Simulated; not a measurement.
# States across pyridine-2,5-diyl, selenolate ends, between Au electrodes

The density of states of pyridine-2,5-diyl, selenolate ends, between Au electrodes, layer by layer along the current (PBE). Dotted lines bound the molecule, the dashed one is the Fermi level; the scale's end colour stands for higher values too. Spin–orbit coupling is left out.

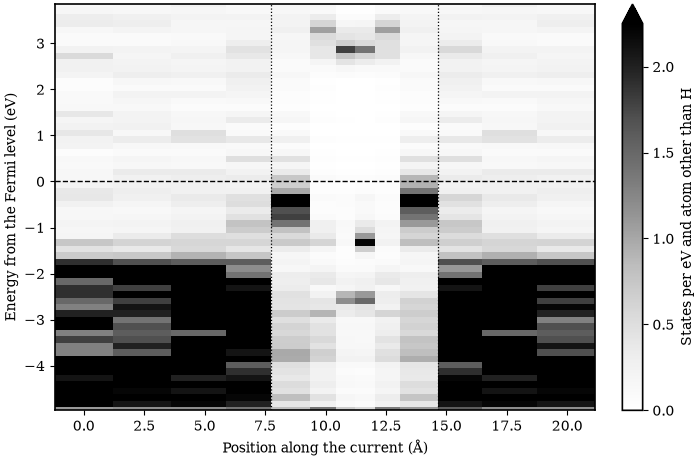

Within 0.15 eV of the Fermi level the electrodes' full layers have 0.19 to 0.28 states per eV and atom. In the molecule's layers it is about 0.81 (Se), 0.047 to 0.068 (C) and about 0.054 (C/N), counted for each atom other than hydrogen. How many electrons get through, the map alone doesn't tell. Semilocal functionals put a molecule's levels too close to the Fermi level, which as a rule makes such junctions conduct too well.

Values given without a source come from calculations.

The run (SCF, transmission and DOS, PBE, H3Au47C5Se2N, 58 atoms, k-mesh 4×4×1, cutoff 420 eV) took 2.4 min on 1 × NVIDIA GB200 (shared by up to 2 runs) with 16 threads of Arm Neoverse V2, shared host.
